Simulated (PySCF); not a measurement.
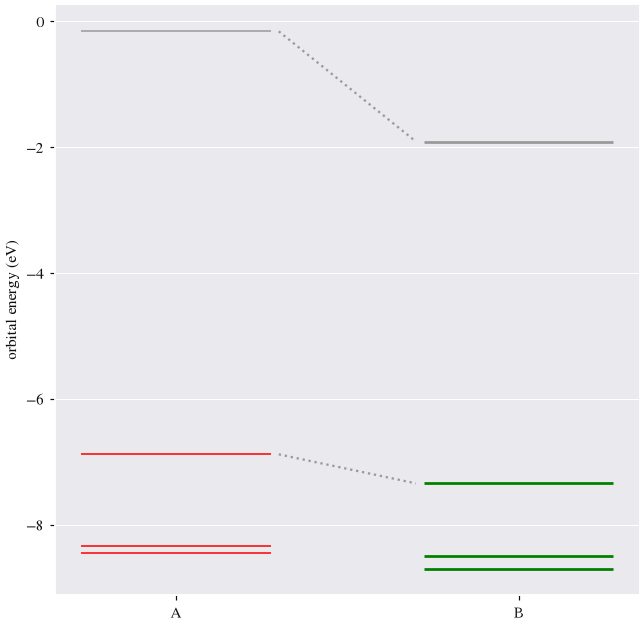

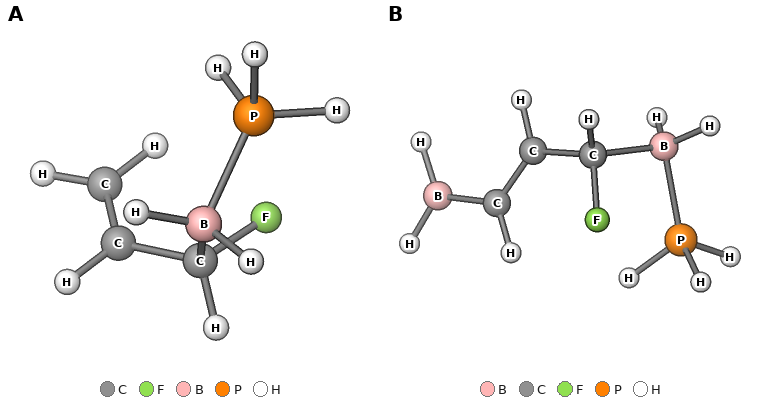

Related molecules: A is C₃H₉BFP, SMILES C=C[C@@H](F)[BH2-][PH3+]; B is C₃H₁₀B₂FP, SMILES B/C=C/[C@@H](F)[BH2-][PH3+]. Frontier orbital energies, B3LYP/def2-SVPD in PySCF 2.14.0, at a GFN2-xTB geometry (no frequency check); drawn are at most three filled levels and, in grey, the LUMO with any level within 0.03 eV of it; dotted lines join the HOMOs and the LUMOs.

What does the change do to the frontier levels?

Answer. From A to B the HOMO falls by 0.46 eV and the LUMO falls by 1.75 eV, so the separation goes from 6.72 to 5.43 eV.

Limits of at least one run: one conformer of a flexible molecule; the tight-binding geometry is rougher than a DFT one and adds to the error.

Time and hardware: of two timed runs behind this (TDDFT B3LYP/def2-SVPD; inputs of 15 to 17 atoms), the shorter took 65 s of wall time and the longer 81 s, on one thread of Arm Neoverse N1. The hosts were shared with other jobs.
